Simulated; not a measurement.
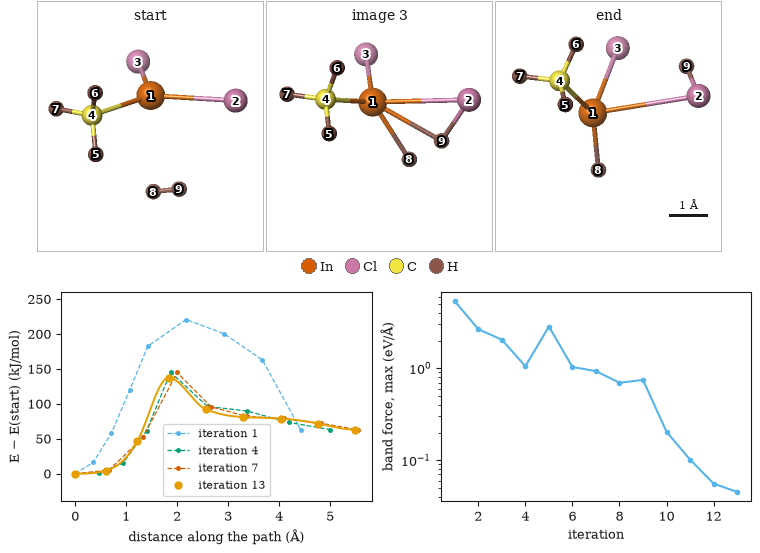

A search for the minimum-energy path of CH5Cl2In, made up at the start of CH3Cl2In and H2 by the nudged elastic band. Images are numbered from 0 (start) to 8 (end). The plot follows the band through its iterations. A ball-and-stick model, seen from a free direction.

These are results of RKS BHLYP-D4/def2-SVP, not measurements. Set-up: 7 movable images; climbing image; force threshold 0.05 eV/Å; iteration limit 50; starting path through a guess of the saddle point.

Did the band converge, and can the barrier be trusted?

The result is final at these settings. The band converged in 13 iterations. The largest component of the band force went from 5.3 to 0.045 eV/Å. The climbing image converged on the top of the path. Its vibrational analysis gives one imaginary mode (1200i cm⁻¹), as a transition state must have. The first iteration put the highest image at 220.8 kJ/mol. Forward barrier 137.5 kJ/mol, backward barrier 74.5 kJ/mol, with image 3 at the top; the reaction energy is +63.1 kJ/mol.

Limits of the set-up: the start holds two separate molecules, 2.7 Å apart at their closest, whose relative position is a soft coordinate.

Cost: 5.6 min on 2 threads of Intel(R) Xeon(R) Platinum 8259CL CPU @ 2.50GHz (Skylake/Cascade Lake), on a shared host, peak memory 0.29 GiB.
